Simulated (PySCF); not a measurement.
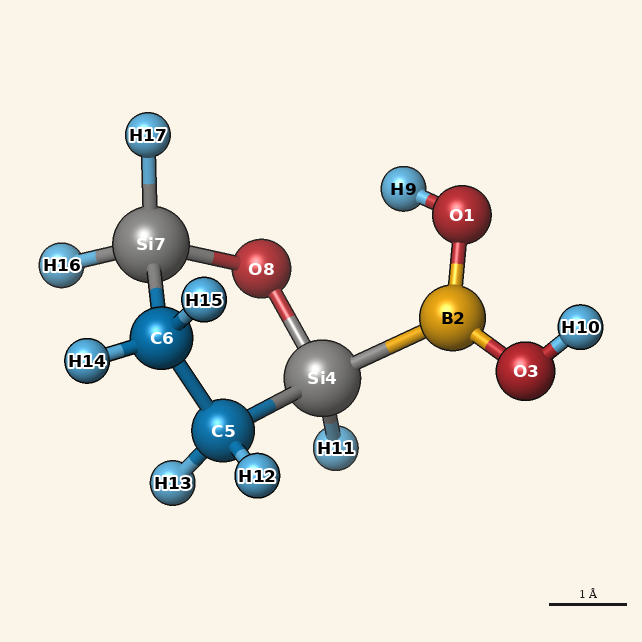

Computed geometry: PBE0-D3(BJ)/def2-SVP optimisation. No frequency run is at hand to confirm it as a minimum.

Which hydrogen bonds does the structure hold? Count O, N, F, S and Cl donors.

| D–H···A | D–H (Å) | H···A (Å) | angle (°) | kind |
| --- | --- | --- | --- | --- |
| O1–H9···O8 | 0.97 | 2.21 | 129 | intramolecular |

Run time: the PBE0-D3(BJ)/def2-SVP geometry optimisation behind this (17 atoms in its input) needed 2.5 min of wall time on one thread of Arm Neoverse V2, with a peak memory of 0.68 GiB. The host was shared, so the time is rough.
